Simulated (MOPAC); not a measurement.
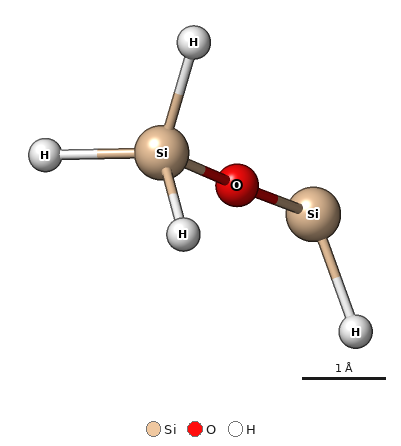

*The structure (ball-and-stick view, seen at a tilt).*

Frequency calculation of Si₂H₄O (part 1 of 2)

System: Si₂H₄O, SMILES [SiH]O[SiH3].
Method: PM6-D3, closed shell, dispersion D3 (MOPAC 23.2.5).

The geometry was optimised with PM6-D3.

The input (calc.mop):
```
PM6-D3 FORCE THERMO(200,600,200) AUX(PRECISION=6) T=10M THREADS=1
job H4OSi2

Si    -1.757865 +1    -1.560164 +1    -0.134142 +1
O     -0.442367 +1    -0.529049 +1     0.114649 +1
Si     0.854242 +1     0.467794 +1     0.409170 +1
H     -2.277469 +1    -1.367100 +1    -1.544376 +1
H      0.880273 +1     1.498288 +1    -0.630294 +1
H      0.680528 +1     1.074387 +1     1.729973 +1
H      2.072324 +1    -0.342822 +1     0.362240 +1
```

Machine: 1 thread of Arm Neoverse V2, 24 GiB of memory available, shared host.

Launched with:
```bash
mopac calc.mop
```

Output:
```
MOPAC v23.2.5
PM6-D3 CALCULATION RESULTS

 *  PM6-D3     - CORRECT DISPERSION USING D3 METHOD
 *  FORCE      - FORCE CALCULATION SPECIFIED
 *  THREADS=1  - MULTI-THREADING NOT USED
 *  AUX        - OUTPUT AUXILIARY INFORMATION
 *  THERMO     - THERMODYNAMIC QUANTITIES TO BE CALCULATED
PM6-D3 FORCE THERMO(200,600,200) AUX(PRECISION=6) T=10M THREADS=1
 job H4OSi2

   ATOM   CHEMICAL          X               Y               Z
  NUMBER   SYMBOL      (ANGSTROMS)     (ANGSTROMS)     (ANGSTROMS)

     1      Si         -1.75786500  *  -1.56016400  *  -0.13414200  *
     2       O         -0.44236700  *  -0.52904900  *   0.11464900  *
     3      Si          0.85424200  *   0.46779400  *   0.40917000  *
     4       H         -2.27746900  *  -1.36710000  *  -1.54437600  *
     5       H          0.88027300  *   1.49828800  *  -0.63029400  *
     6       H          0.68052800  *   1.07438700  *   1.72997300  *
     7       H          2.07232400  *  -0.34282200  *   0.36224000  *

          CARTESIAN COORDINATES

    NO.       ATOM           X           Y           Z

     1        Si         -1.7579     -1.5602     -0.1341
     2         O         -0.4424     -0.5290      0.1146
     3        Si          0.8542      0.4678      0.4092
     4         H         -2.2775     -1.3671     -1.5444
     5         H          0.8803      1.4983     -0.6303
     6         H          0.6805      1.0744      1.7300
     7         H          2.0723     -0.3428      0.3622

           Empirical Formula: H4 O Si2  =     7 atoms

      MOLECULAR POINT GROUP   :   C1

      RHF CALCULATION, NO. OF DOUBLY OCCUPIED LEVELS = 9

          HEAT OF FORMATION =     -41.248140 KCALS/MOLE

          CARTESIAN COORDINATE DERIVATIVES

   NUMBER  ATOM         X            Y            Z

     1      Si      0.001701     0.001899    -0.001885
     2       O     -0.004602    -0.002911     0.009521
     3      Si      0.003963     0.001359    -0.006559
     4       H     -0.004089    -0.001069    -0.002084
     5       H      0.001160    -0.002453    -0.001540
     6       H      0.001428    -0.000256     0.000785
     7       H      0.000440     0.003431     0.001761

 DIPOLE           X         Y         Z       TOTAL
 POINT-CHG.    -0.499     0.351     0.005     0.610
 HYBRID        -0.032    -0.976    -0.035     0.977
 SUM           -0.530    -0.625    -0.030     0.820

          GRADIENT NORM =   0.01551

          MOLECULAR WEIGHT =   76.20

          ROTATIONAL CONSTANTS IN CM(-1)

          A =    2.16223361   B =    0.09415044   C =    0.09314391

           PRINCIPAL MOMENTS OF INERTIA IN UNITS OF 10**(-40)*GRAM-CM**2

          A =       12.9462   B =      297.3194   C =      300.5323

          ORIENTATION OF MOLECULE IN FORCE CALCULATION

    NO.       ATOM         X         Y         Z

     1         Si      -1.7344   -0.0031    0.0008
     2          O      -0.0445   -0.0031    0.0008
     3         Si       1.6165    0.0497    0.0008
     4          H      -2.2287   -1.4342   -0.0590
     5          H       2.1125   -1.2573   -0.4337
     6          H       2.0458    1.0969   -0.9275
     7          H       2.0632    0.3438    1.3635

    FIRST DERIVATIVES WILL BE USED IN THE CALCULATION OF SECOND DERIVATIVES

          ESTIMATED TIME TO COMPLETE CALCULATION =        0.33 SECONDS

    FOR POINT-GROUP C1   THERE ARE   1 UNIQUE SYMMETRY FUNCTIONS.

 STEP:   1 TIME =     0.00 SECS, INTEGRAL =      0.00 TIME LEFT:    599.99
 STEP:   2 TIME =     0.00 SECS, INTEGRAL =      0.01 TIME LEFT:    599.98
 STEP:   3 TIME =     0.00 SECS, INTEGRAL =      0.01 TIME LEFT:    599.98
 STEP:   4 TIME =     0.01 SECS, INTEGRAL =      0.02 TIME LEFT:    599.97
 STEP:   5 TIME =     0.00 SECS, INTEGRAL =      0.02 TIME LEFT:    599.97
 STEP:   6 TIME =     0.00 SECS, INTEGRAL =      0.03 TIME LEFT:    599.96
 STEP:   7 TIME =     0.01 SECS, INTEGRAL =      0.04 TIME LEFT:    599.96
 STEP:   8 TIME =     0.00 SECS, INTEGRAL =      0.04 TIME LEFT:    599.95
 STEP:   9 TIME =     0.00 SECS, INTEGRAL =      0.04 TIME LEFT:    599.95
 STEP:  10 TIME =     0.00 SECS, INTEGRAL =      0.05 TIME LEFT:    599.95
 STEP:  11 TIME =     0.00 SECS, INTEGRAL =      0.05 TIME LEFT:    599.94
 STEP:  12 TIME =     0.00 SECS, INTEGRAL =      0.05 TIME LEFT:    599.94
 STEP:  13 TIME =     0.00 SECS, INTEGRAL =      0.06 TIME LEFT:    599.93
 STEP:  14 TIME =     0.00 SECS, INTEGRAL =      0.06 TIME LEFT:    599.93
 STEP:  15 TIME =     0.00 SECS, INTEGRAL =      0.07 TIME LEFT:    599.93
 STEP:  16 TIME =     0.00 SECS, INTEGRAL =      0.07 TIME LEFT:    599.92
 STEP:  17 TIME =     0.00 SECS, INTEGRAL =      0.07 TIME LEFT:    599.92
 STEP:  18 TIME =     0.00 SECS, INTEGRAL =      0.08 TIME LEFT:    599.91
 STEP:  19 TIME =     0.00 SECS, INTEGRAL =      0.08 TIME LEFT:    599.91
 STEP:  20 TIME =     0.00 SECS, INTEGRAL =      0.09 TIME LEFT:    599.91
 STEP:  21 TIME =     0.00 SECS, INTEGRAL =      0.09 TIME LEFT:    599.90

(To convert to Hartree/Bohr^2, multiply by (10^(-21) x N x a0^2)/(4.184 x 627.51) =  0.0642)

           FORCE MATRIX IN MILLIDYNES/ANGSTROM

                 Si  1       O  2      Si  3       H  4       H  5       H  6
 ------------------------------------------------------------------------------
    Si    1   4.583041
     O    2   2.424441   5.585007
    Si    3   1.252732   2.896648   8.905668
     H    4   2.342475   0.311496   0.041008   2.361917
     H    5   0.040922   0.211403   2.648268   0.006483   2.664948
     H    6   0.023982   0.199965   2.644504   0.005665   0.190346   2.663084
     H    7   0.027751   0.203300   2.643678   0.005128   0.189060   0.187814

                  H  7
 ------------------
     H    7   2.663823

          HEAT OF FORMATION =     -41.248140 KCALS/MOLE

          ZERO POINT ENERGY      20.972 KCAL/MOL

           NORMAL COORDINATE ANALYSIS (Total motion = 1 Angstrom)

   Root No.       1         2         3         4         5         6         7         8

                 1 A       2 A       3 A       4 A       5 A       6 A       7 A       8 A

                  55.2     134.2     151.8     462.3     533.8     617.7     622.8     867.0

           1    0.0000   -0.0088    0.0002   -0.0504    0.1095    0.0012    0.0047   -0.0543
           2    0.0005   -0.0443    0.0030    0.0295    0.0118   -0.0017   -0.0059   -0.0085
           3   -0.0211   -0.0019   -0.0618    0.0011    0.0005    0.0012   -0.0008   -0.0003
           4    0.0000   -0.0035    0.0002    0.0264    0.0061   -0.0026   -0.0091    0.2216
           5    0.0010    0.1688   -0.0104   -0.0327   -0.0069    0.0148    0.0437    0.0177
           6    0.0041    0.0084    0.2071   -0.0011   -0.0006   -0.0446    0.0125    0.0005
           7   -0.0001    0.0021   -0.0002    0.0132   -0.1068    0.0013    0.0041   -0.0482
           8   -0.0002   -0.0366    0.0021   -0.0081   -0.0069   -0.0099   -0.0283   -0.0013
           9    0.0014   -0.0018   -0.0399   -0.0005   -0.0001    0.0335   -0.0092    0.0004
          10    0.0015    0.2361   -0.0022    0.5527    0.2970   -0.0274   -0.0973   -0.2174
          11   -0.0209   -0.1304    0.0050   -0.1988   -0.0515    0.0091    0.0331    0.0349
          12    0.4796   -0.0153   -0.0900   -0.0065   -0.0026    0.0085    0.0033    0.0009
          13   -0.0066   -0.1772   -0.0643    0.1616   -0.1082   -0.0112    0.3855   -0.1320
          14    0.0495   -0.1047    0.0023    0.0490   -0.0023    0.0187    0.1056   -0.0208
          15   -0.1554   -0.0027   -0.1146    0.0029   -0.0031   -0.0676    0.0319   -0.0067
          16    0.0013    0.1347   -0.1665   -0.0799   -0.1932   -0.3875   -0.1989   -0.1587
          17    0.1085   -0.0959   -0.0056    0.0351    0.0155    0.0399    0.0684   -0.0001
          18    0.1245   -0.0069   -0.1262    0.0043   -0.0099   -0.0946    0.0029   -0.0345
          19    0.0038    0.0505    0.2297   -0.0149   -0.1690    0.3992   -0.1912   -0.1542
          20   -0.1610   -0.0947    0.0215    0.0376    0.0085    0.0195    0.0515   -0.0199
          21    0.0349   -0.0053   -0.1203   -0.0012    0.0135   -0.1064    0.0398    0.0294

   Root No.       9        10        11        12        13        14        15

                 9 A      10 A      11 A      12 A      13 A      14 A      15 A

                 910.0     913.3     949.8    2028.2    2136.4    2143.7    2144.0

           1   -0.0004   -0.0002    0.0026   -0.0138   -0.0001   -0.0000    0.0000
           2   -0.0007    0.0000   -0.0008   -0.0314   -0.0001    0.0000   -0.0000
           3    0.0001   -0.0003   -0.0001   -0.0013   -0.0000   -0.0000   -0.0000
           4    0.0036    0.0016    0.0209    0.0035    0.0025   -0.0000   -0.0001
           5    0.0046   -0.0005    0.0027   -0.0010    0.0001    0.0000   -0.0002
           6    0.0002    0.0042    0.0001   -0.0000   -0.0000   -0.0002   -0.0000
           7   -0.0004   -0.0013   -0.0443    0.0001   -0.0130    0.0001    0.0016
           8   -0.0245    0.0024   -0.0018   -0.0000   -0.0017    0.0042   -0.0250
           9   -0.0023   -0.0245    0.0004    0.0000   -0.0005   -0.0258   -0.0040
          10   -0.0129   -0.0003   -0.0153    0.3295    0.0006    0.0001   -0.0002
          11    0.0038   -0.0000    0.0044    0.8928    0.0030    0.0001    0.0004
          12   -0.0013    0.0000    0.0008    0.0373    0.0001   -0.0001   -0.0000
          13   -0.0961   -0.0138    0.2835   -0.0005    0.1063   -0.0294   -0.1793
          14   -0.0199   -0.1538    0.1231    0.0024   -0.2641    0.0774    0.4641
          15   -0.1140    0.4343    0.0289    0.0007   -0.0880    0.0218    0.1548
          16    0.0571   -0.0733    0.2829   -0.0011    0.1059   -0.1211    0.0876
          17    0.2064    0.2390   -0.0836   -0.0024    0.2425   -0.2926    0.2090
          18    0.2812    0.2131    0.0732    0.0021   -0.2154    0.2561   -0.1893
          19    0.0160    0.1037    0.2793   -0.0012    0.1101    0.1488    0.0486
          20    0.4381   -0.1463   -0.0142   -0.0007    0.0683    0.0979    0.0282
          21   -0.1066   -0.0234   -0.1127   -0.0033    0.3165    0.4463    0.1471

           MASS-WEIGHTED COORDINATE ANALYSIS (NORMAL COORDINATES)

   Root No.       1         2         3         4         5         6         7         8

                 1 A       2 A       3 A       4 A       5 A       6 A       7 A       8 A

                  55.2     134.2     151.8     462.3     533.8     617.7     622.8     867.0

           1    0.0003   -0.0555    0.0011   -0.3717    0.6354    0.0096    0.0444   -0.2796
           2    0.0045   -0.2791    0.0162    0.2172    0.0687   -0.0140   -0.0553   -0.0439
           3   -0.1954   -0.0119   -0.3314    0.0084    0.0030    0.0098   -0.0071   -0.0017
           4    0.0003   -0.0167    0.0008    0.1467    0.0269   -0.0160   -0.0646    0.8611
           5    0.0067    0.8025   -0.0421   -0.1820   -0.0300    0.0925    0.3090    0.0686
           6    0.0289    0.0400    0.8374   -0.0061   -0.0026   -0.2783    0.0887    0.0021
           7   -0.0005    0.0130   -0.0011    0.0970   -0.6197    0.0105    0.0386   -0.2480
           8   -0.0016   -0.2304    0.0110   -0.0594   -0.0399   -0.0817   -0.2649   -0.0068
           9    0.0127   -0.0114   -0.2140   -0.0037   -0.0006    0.2775   -0.0860    0.0021
          10    0.0026    0.2817   -0.0022    0.7721    0.3265   -0.0430   -0.1727   -0.2120
          11   -0.0368   -0.1556    0.0051   -0.2777   -0.0567    0.0142    0.0588    0.0340
          12    0.8422   -0.0183   -0.0913   -0.0091   -0.0029    0.0134    0.0058    0.0009
          13   -0.0116   -0.2114   -0.0653    0.2257   -0.1189   -0.0176    0.6845   -0.1287
          14    0.0869   -0.1249    0.0023    0.0684   -0.0025    0.0293    0.1875   -0.0203
          15   -0.2729   -0.0033   -0.1163    0.0040   -0.0034   -0.1059    0.0567   -0.0066
          16    0.0022    0.1607   -0.1691   -0.1116   -0.2124   -0.6074   -0.3532   -0.1548
          17    0.1905   -0.1144   -0.0057    0.0491    0.0170    0.0626    0.1215   -0.0001
          18    0.2187   -0.0083   -0.1281    0.0061   -0.0109   -0.1483    0.0052   -0.0337
          19    0.0067    0.0603    0.2332   -0.0208   -0.1858    0.6256   -0.3394   -0.1504
          20   -0.2827   -0.1129    0.0218    0.0526    0.0093    0.0306    0.0914   -0.0194
          21    0.0613   -0.0063   -0.1221   -0.0017    0.0149   -0.1667    0.0707    0.0286

   Root No.       9        10        11        12        13        14        15

                 9 A      10 A      11 A      12 A      13 A      14 A      15 A

                 910.0     913.3     949.8    2028.2    2136.4    2143.7    2144.0
```

Timing: the MOPAC run behind this (7 atoms in its input) took 0.14 s on one thread of Arm Neoverse V2. The machine was shared with other jobs, which can slow a run.
